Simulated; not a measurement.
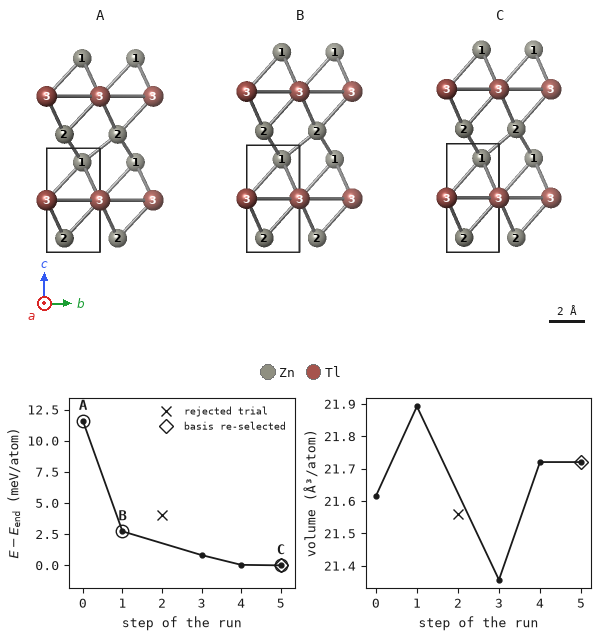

Frames of a relaxation of a crystal of TlZn₂ (a generated structure, set up in P-3m1) (coarse preliminary run), marked on the history of the run. Style: ball-and-stick. Shown: the cell of the calculation, repeated 1 × 2 × 2 with one cell outlined, along the a axis.

All numbers below come from DFT PBE, scalar-relativistic, plane waves, PAW. (plane-wave cutoff 420 eV; k-point mesh 6 × 6 × 4; occupations gaussian; smearing width 0.1 eV; no spin polarisation; cell and atoms relaxed; force threshold 0.04 eV/Å; at most 70 steps)

### What happens along the run?

The largest moves relative to the cell, 0.007 Å, are those of Zn1 and Zn2. Zn2 goes along +c. Tl stays in place. The volume changes by +0.5 %, with a = b 3.539 → 3.470 Å (−2.0 %), c 5.977 → 6.250 Å (+4.6 %). Near-neighbour distances that change, for instance: Tl3–Tl3 3.539 → 3.470 Å, Zn1–Tl3 2.993 → 3.035 Å, Zn1–Zn2 2.597 → 2.621 Å. Bond angles that change, for instance: Zn2–Zn1–Zn2 85.9° → 82.9°, Zn2–Zn1–Tl3 100.5° → 103.4°, Tl3–Zn1–Tl3 72.5° → 69.7°. The space group stays P-3m1 (No. 164). Over 3 accepted moves (5 points after the start) the energy falls by 11.6 meV per atom. Largest force component: 0.035 eV/Å at the start, 0.00063 eV/Å at the end. The pressure goes from 0.90 to −0.04 GPa. The line search rejected the trial step at point 2 of the run, counted from 0. At 1 point the geometry stayed and the basis and grid were re-selected for the new cell (energy shift of less than 0.05 meV per atom at most each time). Energy changes below include the shifts from bases selected anew. From step 0 to 1: volume +1.3 %, energy −8.9 meV per atom. From step 1 to 5: Zn atoms move most (0.02 Å), volume −0.8 %, energy −2.7 meV per atom.

Time and hardware: the PBE cell relaxation behind this (3 atoms in its input) needed 38 s of wall time on one thread of Intel Xeon at 2.5 GHz (Skylake/Cascade Lake), with a peak memory of 0.38 GiB. Launch command: `dft run input.yaml --threads 1 --pin off --max-ram 2560MiB --backend cpu --events-out ev --progress --plain --runs-dir out`. The host was shared with other jobs. The program was a development build.
